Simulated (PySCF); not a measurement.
**Atomic calculation, with input and output: Re²⁺**

- system: Re²⁺, configuration 1s2 2s2 2p6 3s2 3p6 3d10 4s2 4p6 4d10 4f14 5s2 5p6 5d5, multiplicity 6.
- method: unrestricted M06-2X, jorge-DZP-DKH, spin-free X2C-1e, Gaussian nucleus (PySCF)

### Results in brief

| quantity | value |
| --- | --- |
| outcome | converged |
| total energy | −16603.7384 hartree |
| ⟨S²⟩ | 8.752 |
| SCF iterations | 21 |
| hardware | 1 thread of AMD EPYC, 163 GiB of memory available, shared host |
| wall time | 9.3 s |

### Notes

Radii and densities are those of the two-component orbitals, without the picture-change correction, so the innermost s shells come out slightly too small (about 1 % for 1s near Z = 40, more for heavier atoms). Caveats: level shift left on, which raises the virtual orbital energies.

### Input file
```python
from pyscf import gto, scf, dft, mp, cc
import basis_set_exchange as bse
mol = gto.M(atom="Re 0 0 0", charge=2, spin=5, symmetry="D2h",
            basis=gto.basis.parse(bse.get_basis("jorge-DZP-DKH", elements=["Re"], fmt="nwchem", header=False)),
            nucmod="G")
mf = dft.UKS(mol, xc="M062X").sfx2c1e()
mf.irrep_nelec = {'Ag': (11, 9), 'B1g': (3, 2), 'B2g': (3, 2), 'B3g': (3, 2), 'Au': (1, 1), 'B1u': (6, 6), 'B2u': (6, 6), 'B3u': (6, 6)}
mf.kernel()
```

The script is an equivalent of what the driver set up; the driver computed the properties (radii, ⟨L²⟩, response) afterwards. It also set what the script leaves out: max_cycle = 50, level_shift = 0.5, guess = 1e. It held the occupations shell by shell, which the script's counts by irreducible representation don't always enforce.

Launched within a batch (the task file carries these settings):
```bash
OMP_NUM_THREADS=1 python <driver script> TASK.json OUT
```

### Log (extracts)
```
damping factor = 0
level_shift factor = 0.5
DIIS = <class 'pyscf.scf.diis.CDIIS'>
diis_start_cycle = 1
diis_space = 10
diis_damp = 0
SCF conv_tol = 1e-09
SCF conv_tol_grad = None
number electrons alpha = 39  beta = 34
irrep_nelec {'Ag': (11, 9), 'B1g': (3, 2), 'B2g': (3, 2), 'B3g': (3, 2), 'Au': (1, 1), 'B1u': (6, 6), 'B2u': (6, 6), 'B3u': (6, 6)}
XC functionals = M062X
    Y. Zhao and D. G. Truhlar.,  Theor. Chem. Acc. 120, 215 (2008)
    Y. Zhao and D. G. Truhlar.,  Theor. Chem. Acc. 120, 215 (2008)
alpha HOMO (B1u) = 1.0031603177521  LUMO (Ag) = 0.299024372901076

WARN: HOMO 1.0031603177521 >= LUMO 0.0307825176880172

cycle= 1 E= -16520.5483392066  delta_E= 45.3  |g|= 24.6  |ddm|= 68.2
alpha HOMO (Ag) = -4.66555935372464  LUMO (Ag) = -3.03469424286321

WARN: HOMO -4.66555935372464 >= LUMO -4.71459055266831

cycle= 2 E= -16593.0495087924  delta_E= -72.5  |g|= 8.26  |ddm|= 15.8
alpha HOMO (Ag) = -0.974800654861406  LUMO (Ag) = -0.343105780871333
  HOMO = -0.974800654861  LUMO = -0.37136306719  gap/eV = 16.42037
cycle= 3 E= -16602.9950394946  delta_E= -9.95  |g|= 1.81  |ddm|= 11.4
alpha HOMO (Ag) = -0.798670285711625  LUMO (Ag) = -0.0925994162273138
  HOMO = -0.798670285712  LUMO = -0.106728183567  gap/eV = 18.82870
cycle= 4 E= -16603.7143157903  delta_E= -0.719  |g|= 0.239  |ddm|= 1.52
alpha HOMO (Ag) = -0.884097869482573  LUMO (Ag) = -0.122245549663617
  HOMO = -0.884097869483  LUMO = -0.125544499431  gap/eV = 20.64129
cycle= 5 E= -16603.7371917723  delta_E= -0.0229  |g|= 0.0439  |ddm|= 0.192
alpha HOMO (Ag) = -0.90297463542022  LUMO (Ag) = -0.130445161951371
  HOMO = -0.90297463542  LUMO = -0.130816543965  gap/eV = 21.01149
cycle= 6 E= -16603.7383372634  delta_E= -0.00115  |g|= 0.0117  |ddm|= 0.053
alpha HOMO (Ag) = -0.903750358389189  LUMO (Ag) = -0.131360354410695
  HOMO = -0.903750358389  LUMO = -0.135039756745  gap/eV = 20.91768
cycle= 7 E= -16603.7384200292  delta_E= -8.28e-05  |g|= 0.00309  |ddm|= 0.0134
alpha HOMO (Ag) = -0.903906058838579  LUMO (Ag) = -0.131418358015825
  HOMO = -0.903906058839  LUMO = -0.134631070351  gap/eV = 20.93304
cycle= 8 E= -16603.7384275145  delta_E= -7.49e-06  |g|= 0.00119  |ddm|= 0.00513
alpha HOMO (Ag) = -0.903907701280645  LUMO (Ag) = -0.13143276314751
  HOMO = -0.903907701281  LUMO = -0.134828733255  gap/eV = 20.92770
cycle= 9 E= -16603.7384302849  delta_E= -2.77e-06  |g|= 0.000773  |ddm|= 0.0043
alpha HOMO (Ag) = -0.903918154689031  LUMO (Ag) = -0.131406526155557
  HOMO = -0.903918154689  LUMO = -0.134682076041  gap/eV = 20.93198
cycle= 10 E= -16603.7384333885  delta_E= -3.1e-06  |g|= 0.000607  |ddm|= 0.00695
alpha HOMO (Ag) = -0.903918404229107  LUMO (Ag) = -0.131398191124466
  HOMO = -0.903918404229  LUMO = -0.13466265212  gap/eV = 20.93252
cycle= 11 E= -16603.7384349516  delta_E= -1.56e-06  |g|= 0.000464  |ddm|= 0.00421
alpha HOMO (Ag) = -0.903939530701806  LUMO (Ag) = -0.131402684495788
  HOMO = -0.903939530702  LUMO = -0.134747175529  gap/eV = 20.93079
cycle= 12 E= -16603.7384361252  delta_E= -1.17e-06  |g|= 0.000377  |ddm|= 0.00453
alpha HOMO (Ag) = -0.90393968576275  LUMO (Ag) = -0.131405680939384
  HOMO = -0.903939685763  LUMO = -0.134733446899  gap/eV = 20.93117
cycle= 13 E= -16603.7384366739  delta_E= -5.49e-07  |g|= 0.000268  |ddm|= 0.00286
alpha HOMO (Ag) = -0.903941275845953  LUMO (Ag) = -0.131409951507468
  HOMO = -0.903941275846  LUMO = -0.13474607986  gap/eV = 20.93087
cycle= 14 E= -16603.7384369274  delta_E= -2.54e-07  |g|= 0.000183  |ddm|= 0.00186
alpha HOMO (Ag) = -0.903942516293206  LUMO (Ag) = -0.131407726938402
  HOMO = -0.903942516293  LUMO = -0.134741677722  gap/eV = 20.93102
cycle= 15 E= -16603.738437036  delta_E= -1.09e-07  |g|= 0.00012  |ddm|= 0.00118
alpha HOMO (Ag) = -0.903942979736793  LUMO (Ag) = -0.13140757723315
  HOMO = -0.903942979737  LUMO = -0.134744950243  gap/eV = 20.93094
cycle= 16 E= -16603.7384370819  delta_E= -4.59e-08  |g|= 7.84e-05  |ddm|= 0.000756
alpha HOMO (Ag) = -0.903943131380507  LUMO (Ag) = -0.131407517404888
  HOMO = -0.903943131381  LUMO = -0.134744195716  gap/eV = 20.93097
cycle= 17 E= -16603.7384371012  delta_E= -1.93e-08  |g|= 5.09e-05  |ddm|= 0.000485
alpha HOMO (Ag) = -0.903943172761448  LUMO (Ag) = -0.131407449852988
  HOMO = -0.903943172761  LUMO = -0.134744513177  gap/eV = 20.93096
cycle= 18 E= -16603.7384371093  delta_E= -8.1e-09  |g|= 3.3e-05  |ddm|= 0.000313
alpha HOMO (Ag) = -0.903943169534249  LUMO (Ag) = -0.131407424683694
  HOMO = -0.903943169534  LUMO = -0.134744465315  gap/eV = 20.93096
cycle= 19 E= -16603.7384371127  delta_E= -3.38e-09  |g|= 2.14e-05  |ddm|= 0.000202
alpha HOMO (Ag) = -0.903943191031926  LUMO (Ag) = -0.131407433501071
  HOMO = -0.903943191032  LUMO = -0.134744413722  gap/eV = 20.93096
cycle= 20 E= -16603.7384371142  delta_E= -1.45e-09  |g|= 1.38e-05  |ddm|= 0.000131
alpha HOMO (Ag) = -0.903943199534654  LUMO (Ag) = -0.131407436528342
  HOMO = -0.903943199535  LUMO = -0.13474443433  gap/eV = 20.93096
cycle= 21 E= -16603.7384371147  delta_E= -5.97e-10  |g|= 8.95e-06  |ddm|= 8.44e-05
converged SCF energy = -16603.7384371147  <S^2> = 8.7519813  2S+1 = 6.0006604
```

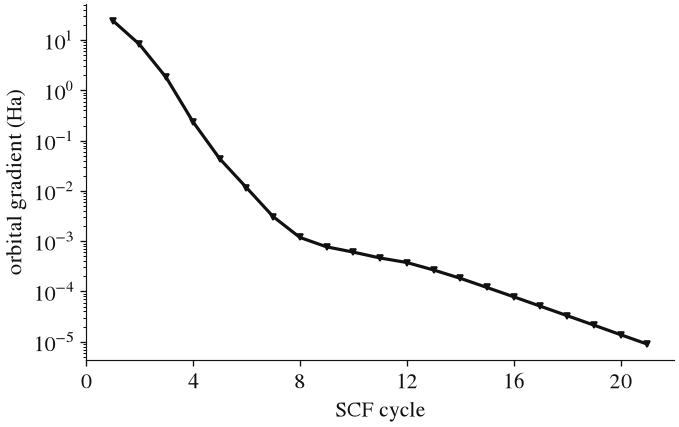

*Convergence: orbital gradient against the SCF cycle.*

The residual falls at every step. It goes from 25 to 9.0×10⁻⁶ in 21 steps.

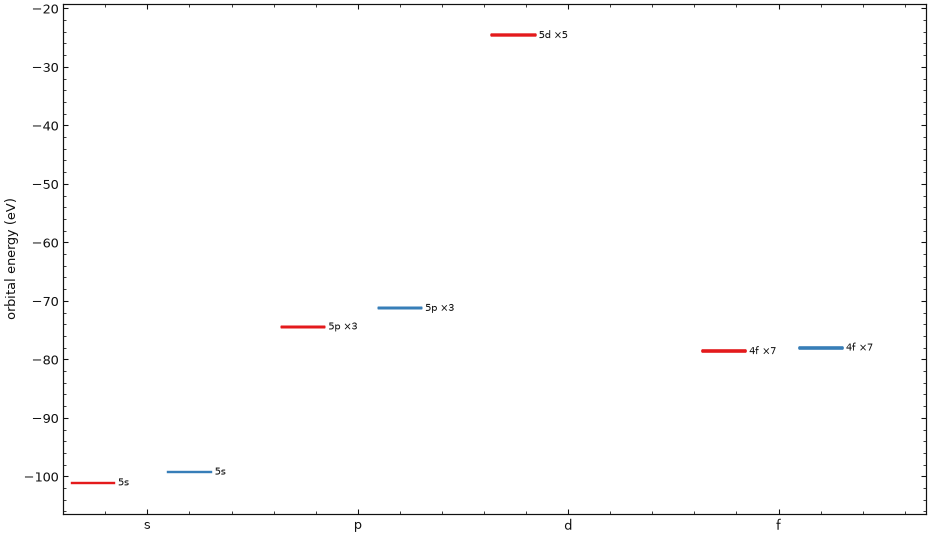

*Orbital energies of the mean field, from the top down to −101.1 eV, by angular momentum, α spin at the left of each column and β at the right; ×n counts the orbitals under one label.*

The highest filled orbital is 5d α at −24.6 eV, the lowest empty one s β at −3.67 eV.

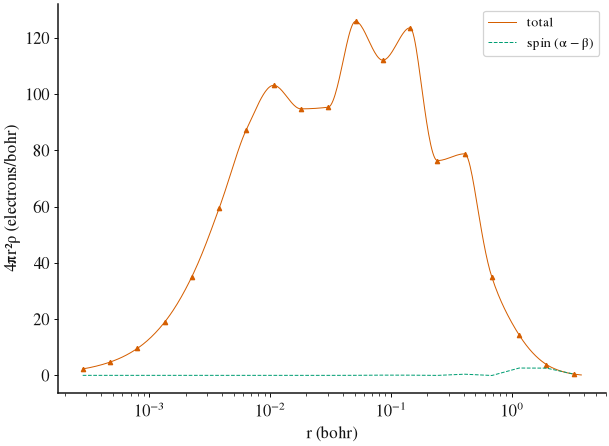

*Spherically averaged radial density 4πr²ρ of the mean field and its spin part; markers are the stored points, which are sparse, and the line is a monotone interpolation between them.*

The largest stored value is 126 electrons/bohr at r = 0.051 bohr. Root-mean-square radii of the shells: 4p 0.496, 4d 0.561, 4f 0.621, 5s 1.20, 5p 1.27, 5d 1.95 bohr.
